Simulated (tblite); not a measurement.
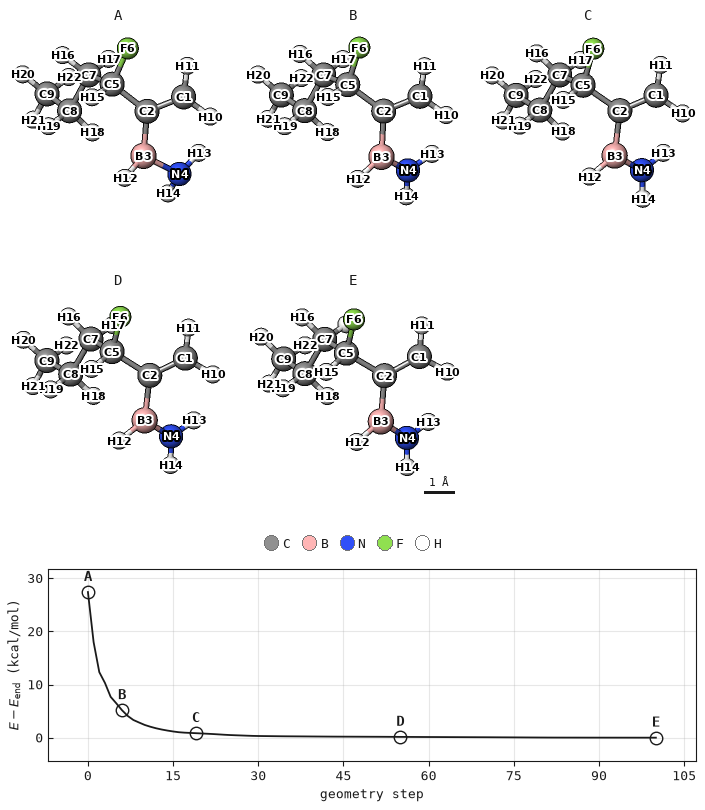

Frames of a relaxation of C₆H₁₃BFN, marked on the history of the run. A ball-and-stick model, seen at a tilt.

Level of theory: GFN2-xTB geometry optimisation, gas phase in tblite 0.8.0. 

Question: Describe the path.

Answer: The energy falls by 27.4 kcal/mol in 100 geometry steps. The atom that moves furthest after the best rigid fit is F6 (0.53 Å). By element the largest moves are F 0.53 Å, H 0.51 Å, N 0.27 Å, C 0.26 Å, B 0.12 Å. Some distances before and after: B3–N4 1.531 → 1.381 Å, N4–H14 1.059 → 1.006 Å, C5–C7 1.493 → 1.532 Å, C7–H16 1.129 → 1.093 Å. Among the angles between lasting bonds that change: B3–N4–H14 107.4° → 124.2°, B3–N4–H13 113.6° → 123.0°, B3–C2–C5 123.8° → 117.6°. The run took 0.77 s on 1 thread of Arm Neoverse V1, with other jobs on the host. From step 0 to 6: N4 moves most (0.27 Å), energy −22.2 kcal/mol. From step 6 to 19: H14 moves most (0.22 Å), energy −4.32 kcal/mol. From step 19 to 55: F6 moves most (0.21 Å), energy −0.70 kcal/mol. From step 55 to 100: H atoms move most (0.21 Å), energy −0.15 kcal/mol.

```tsv
step	E − E(0), kcal/mol
0	0.00
1	-9.42
2	-15.06
3	-17.11
4	-19.72
5	-20.95
6	-22.24
7	-23.30
8	-24.07
9	-24.55
10	-25.01
15	-26.23
19	-26.56
24	-26.85
29	-27.06
34	-27.14
38	-27.17
43	-27.20
48	-27.22
53	-27.24
57	-27.26
62	-27.29
67	-27.31
72	-27.33
76	-27.35
81	-27.38
86	-27.39
91	-27.40
95	-27.40
100	-27.40
```
